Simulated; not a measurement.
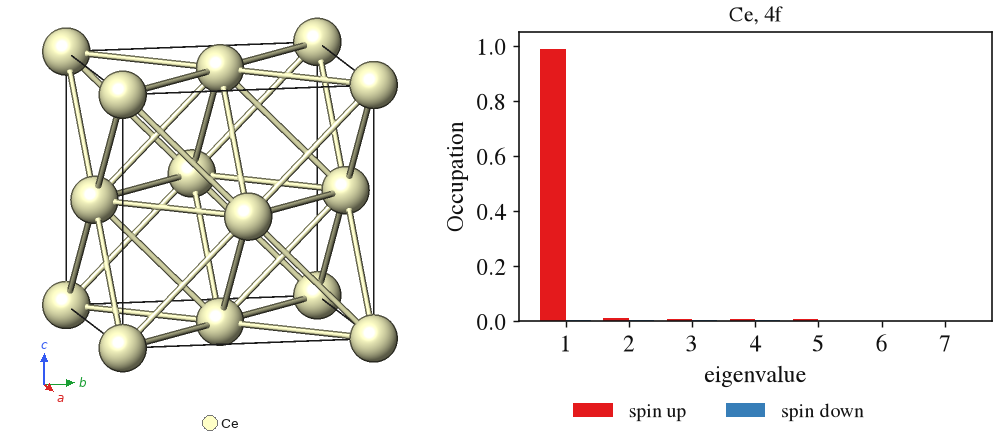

Eigenvalues of the local occupation matrix of the f shell (Löwdin-orthogonalised atomic projectors). The structure is drawn too.

Structure: Ce, space group Fm-3m (No. 225), 1 atom in the cell, fcc type.

Computed with an electronic-structure code: DFT LDA+U, scalar-relativistic, plane waves, PAW, Ueff = 4 eV on Ce f, spin-polarised, 10×10×10 k mesh, 420 eV cutoff, Gaussian smearing of 0.05 eV.

How many states of the shell are filled, counting eigenvalues over 0.6?

Answer. Counting eigenvalues over 0.6 as filled, Ce has 1 filled f state (f¹), 1 up and 0 down; the eigenvalues sum to 1.0.

The run may have settled in a state above the lowest, so this need not be the ground state.

The LDA+U single point behind this took 7.8 s of wall time on 4 threads of Arm Neoverse V1, with a peak memory of 0.44 GiB. The host was shared, so the time is rough. The program was a development build.
